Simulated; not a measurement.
**RbF: frequency calculation**

The run: frequency calculation of RbF, SMILES [F][Rb]. Method and program: HF/3-21G, RHF.

The geometry was optimised with HF/3-21G. Figures and captions count atoms from 1; the log counts them from 0 in places.

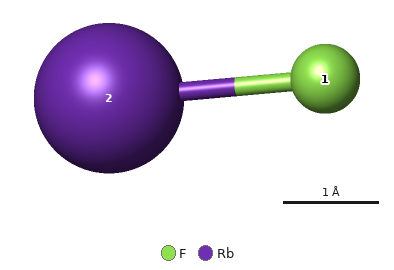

Figure 1. The input geometry (ball-and-stick view, seen at a tilt; atoms are numbered from 1 in the order of the input). Sticks mark near contacts. Bond lengths as drawn: F–Rb 2.35 Å.

The input
```yaml
crystal:
  periodic: [false, false, false]
  atoms:
    - {symbol: F, position_ang: [0.000000, 0.000000, -0.076875]}
    - {symbol: Rb, position_ang: [-0.000000, -0.000000, 2.274465]}
basis:
  gaussian:
    orbitals: 3-21G.json
hamiltonian:
  xc: hf
phonons:
  temperatures: {t_min: 298.15, t_max: 298.15, t_step: 1}
```

Run as:
```bash
dft run molecule.yaml --threads 1 --pin off --max-ram 3480MiB --events-out events.jsonl --progress --plain --runs-dir runs
```

The program's output
```
Functional definition: HF
  name "HF"
  exchange = exact_x
  correlation = 0
337 factors; integrals over basis functions are off by at most 7.2e-5 eV
mean field evaluation 1: about -82273.8556 eV, gradient 3.9e1 eV
mean field evaluation 2: about -82273.8909 eV, gradient 3.9e1 eV
mean field evaluation 4: about -82275.8502 eV, gradient 8.1e-1 eV
mean field evaluation 8: about -82275.8713 eV, gradient 2.4e-4 eV
mean field -82275.87126498 eV, -3023.5825003996 hartree, gradient 1.9e-5 eV, S^2 0.000000; 0 other end points of the search recorded, 0 dependent functions left out
the calculation of the forces begins
reference -82275.87126498 eV, -3023.5825003996 hartree; 23, 23 occupied and 13, 13 virtual orbitals, 337 factors
these checks for a lower state are left out or cut short: stability, starts, cluster_reference, orbital_swaps, neighbouring_geometries, increment
337 factors; integrals over basis functions are off by at most 7.2e-5 eV
mean field evaluation 16: about -82275.7980 eV, gradient 1.6e-3 eV
mean field -82275.87126498 eV, -3023.5825003996 hartree, gradient 7.0e-6 eV, S^2 0.000000; 0 other end points of the search recorded, 0 dependent functions left out
the calculation of the forces begins
reference -82275.87126498 eV, -3023.5825003996 hartree; 23, 23 occupied and 13, 13 virtual orbitals, 337 factors
these checks for a lower state are left out or cut short: stability, starts, cluster_reference, orbital_swaps, neighbouring_geometries, increment
337 factors; integrals over basis functions are off by at most 7.2e-5 eV
mean field evaluation 32: about -82275.8713 eV, gradient 8.6e-7 eV
mean field -82275.87126498 eV, -3023.5825003996 hartree, gradient 7.0e-6 eV, S^2 0.000000; 0 other end points of the search recorded, 0 dependent functions left out
the calculation of the forces begins
reference -82275.87126498 eV, -3023.5825003996 hartree; 23, 23 occupied and 13, 13 virtual orbitals, 337 factors
these checks for a lower state are left out or cut short: stability, starts, cluster_reference, orbital_swaps, neighbouring_geometries, increment
337 factors; integrals over basis functions are off by at most 7.2e-5 eV
mean field -82275.87126498 eV, -3023.5825003996 hartree, gradient 7.0e-6 eV, S^2 0.000000; 0 other end points of the search recorded, 0 dependent functions left out
the calculation of the forces begins
reference -82275.87126498 eV, -3023.5825003996 hartree; 23, 23 occupied and 13, 13 virtual orbitals, 337 factors
these checks for a lower state are left out or cut short: stability, starts, cluster_reference, orbital_swaps, neighbouring_geometries, increment
337 factors; integrals over basis functions are off by at most 7.2e-5 eV
mean field -82275.87126498 eV, -3023.5825003996 hartree, gradient 7.0e-6 eV, S^2 0.000000; 0 other end points of the search recorded, 0 dependent functions left out
the calculation of the forces begins
reference -82275.87126498 eV, -3023.5825003996 hartree; 23, 23 occupied and 13, 13 virtual orbitals, 337 factors
these checks for a lower state are left out or cut short: stability, starts, cluster_reference, orbital_swaps, neighbouring_geometries, increment
337 factors; integrals over basis functions are off by at most 7.2e-5 eV
mean field evaluation 64: about -82275.8712 eV, gradient 7.0e-6 eV
mean field -82275.87124478 eV, -3023.5824996571 hartree, gradient 7.0e-6 eV, S^2 0.000000; 0 other end points of the search recorded, 0 dependent functions left out
the calculation of the forces begins
reference -82275.87124478 eV, -3023.5824996571 hartree; 23, 23 occupied and 13, 13 virtual orbitals, 337 factors
these checks for a lower state are left out or cut short: stability, starts, cluster_reference, orbital_swaps, neighbouring_geometries, increment
337 factors; integrals over basis functions are off by at most 7.2e-5 eV
mean field -82275.87124618 eV, -3023.5824997088 hartree, gradient 7.0e-6 eV, S^2 0.000000; 0 other end points of the search recorded, 0 dependent functions left out
the calculation of the forces begins
reference -82275.87124618 eV, -3023.5824997088 hartree; 23, 23 occupied and 13, 13 virtual orbitals, 337 factors
these checks for a lower state are left out or cut short: stability, starts, cluster_reference, orbital_swaps, neighbouring_geometries, increment
337 factors; integrals over basis functions are off by at most 7.2e-5 eV
mean field -82275.87126498 eV, -3023.5825003996 hartree, gradient 7.0e-6 eV, S^2 0.000000; 0 other end points of the search recorded, 0 dependent functions left out
the calculation of the forces begins
reference -82275.87126498 eV, -3023.5825003996 hartree; 23, 23 occupied and 13, 13 virtual orbitals, 337 factors
these checks for a lower state are left out or cut short: stability, starts, cluster_reference, orbital_swaps, neighbouring_geometries, increment
337 factors; integrals over basis functions are off by at most 7.2e-5 eV
mean field -82275.87126498 eV, -3023.5825003996 hartree, gradient 7.0e-6 eV, S^2 0.000000; 0 other end points of the search recorded, 0 dependent functions left out
the calculation of the forces begins
reference -82275.87126498 eV, -3023.5825003996 hartree; 23, 23 occupied and 13, 13 virtual orbitals, 337 factors
these checks for a lower state are left out or cut short: stability, starts, cluster_reference, orbital_swaps, neighbouring_geometries, increment
337 factors; integrals over basis functions are off by at most 7.2e-5 eV
mean field evaluation 96: about -82275.7980 eV, gradient 1.6e-3 eV
mean field -82275.87126498 eV, -3023.5825003996 hartree, gradient 7.0e-6 eV, S^2 0.000000; 0 other end points of the search recorded, 0 dependent functions left out
the calculation of the forces begins
reference -82275.87126498 eV, -3023.5825003996 hartree; 23, 23 occupied and 13, 13 virtual orbitals, 337 factors
these checks for a lower state are left out or cut short: stability, starts, cluster_reference, orbital_swaps, neighbouring_geometries, increment
337 factors; integrals over basis functions are off by at most 7.2e-5 eV
mean field -82275.87126498 eV, -3023.5825003996 hartree, gradient 7.0e-6 eV, S^2 0.000000; 0 other end points of the search recorded, 0 dependent functions left out
the calculation of the forces begins
reference -82275.87126498 eV, -3023.5825003996 hartree; 23, 23 occupied and 13, 13 virtual orbitals, 337 factors
these checks for a lower state are left out or cut short: stability, starts, cluster_reference, orbital_swaps, neighbouring_geometries, increment
337 factors; integrals over basis functions are off by at most 7.2e-5 eV
mean field -82275.87124618 eV, -3023.5824997088 hartree, gradient 7.0e-6 eV, S^2 0.000000; 0 other end points of the search recorded, 0 dependent functions left out
the calculation of the forces begins
reference -82275.87124618 eV, -3023.5824997088 hartree; 23, 23 occupied and 13, 13 virtual orbitals, 337 factors
these checks for a lower state are left out or cut short: stability, starts, cluster_reference, orbital_swaps, neighbouring_geometries, increment
337 factors; integrals over basis functions are off by at most 7.2e-5 eV
mean field evaluation 128: about -82275.8712 eV, gradient 9.5e-4 eV
mean field -82275.87124478 eV, -3023.5824996571 hartree, gradient 7.0e-6 eV, S^2 0.000000; 0 other end points of the search recorded, 0 dependent functions left out
the calculation of the forces begins
reference -82275.87124478 eV, -3023.5824996571 hartree; 23, 23 occupied and 13, 13 virtual orbitals, 337 factors
Total energy: -82275.87126498 eV, -3023.5825003996 hartree
Atom 0 at     0.000000     0.000000    -0.076875 Å, force    -0.000000     0.000000    -0.000251 eV/Å
Atom 1 at     0.000000     0.000000     2.274465 Å, force     0.000000    -0.000000     0.000251 eV/Å
Dipole moment:    -0.000000    -0.000000     2.073379 e Å
Vibrations: 330.43 cm⁻¹, zero-point energy 0.020484 eV
```

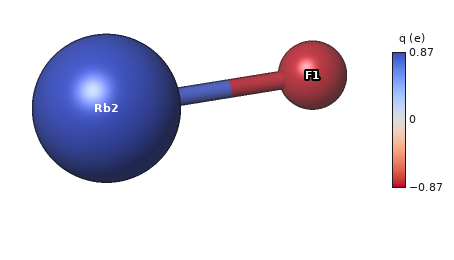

Figure 2. Mulliken charges, as the colour of each atom (ball-and-stick view, seen at a tilt; atoms are numbered from 1 in the order of the input). By element: F −0.82 and Rb +0.82 e.

Key numbers

- outcome: converged
- total energy: −3023.582500 hartree
- basis functions: 36
- largest force: 0.000 eV/Å
- zero-point energy: 0.000753 hartree
- dipole moment: 9.96 D
- wavenumbers, lowest and highest: 330 cm⁻¹
- hardware: 1 thread of Arm Neoverse V2, 24 GiB of memory available, shared host
- wall time: 2 s
- peak memory: 0.081 GiB
